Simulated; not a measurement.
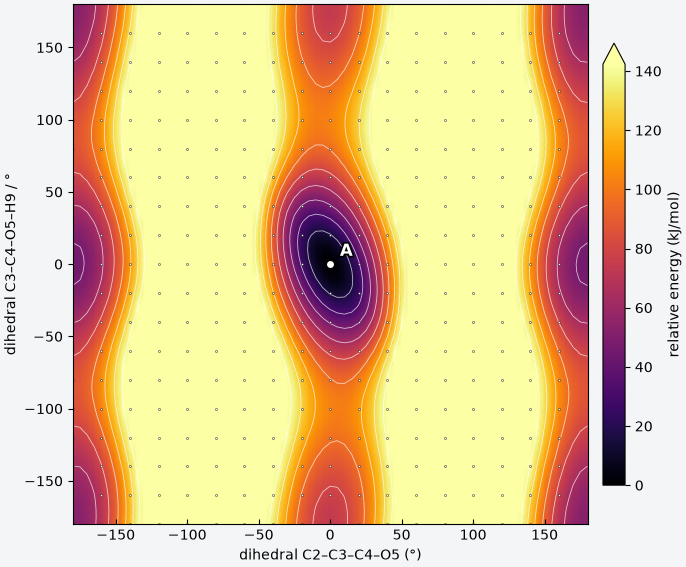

C3H4O2, SMILES O=CC=CO. 
- First axis: dihedral C2–C3–C4–O5. Second axis: dihedral C3–C4–O5–H9.
- Nothing is relaxed (all other coordinates rigid).
- The scan uses an 18 × 18 grid; 188 points were computed and 136 follow by symmetry.
- Energies are in kJ/mol, from the lowest grid point.
- The dihedral twists a double bond; near 90° a spin-restricted reference is unreliable.
- Level of theory: RKS BHLYP-D4/def2-SVP.

The picture shows a smooth colour map with a few white contour lines, dots at the grid points, one colour for all values above the top of the scale, the well A. Between grid points the surface is interpolated.

Where is the minimum, and how stiff is the well along each coordinate? Take the well at A.

The interpolated minimum is at dihedral C2–C3–C4–O5 ≈ 0°, dihedral C3–C4–O5–H9 ≈ 0°. The curvatures there are about 5.9 eV/rad² and 2.9 eV/rad², with a cross term of about 1.7 eV/rad². Round the minimum the valley is somewhat tilted: raising dihedral C2–C3–C4–O5 shifts the best value of dihedral C3–C4–O5–H9 downwards (coupling k₁₂/√(k₁₁k₂₂) about 0.4). (1 eV is 96.5 kJ/mol.)

Cost: the run behind this (9 atoms in its input) took 9.9 min of wall time on one thread of Intel Xeon Platinum 8375C (Ice Lake). The command was `dft run input.yaml --threads 1 --pin off --max-ram 2560MiB --backend cpu --events-out ev --progress --plain --runs-dir out`. The host was shared with other jobs. The program was a development build.
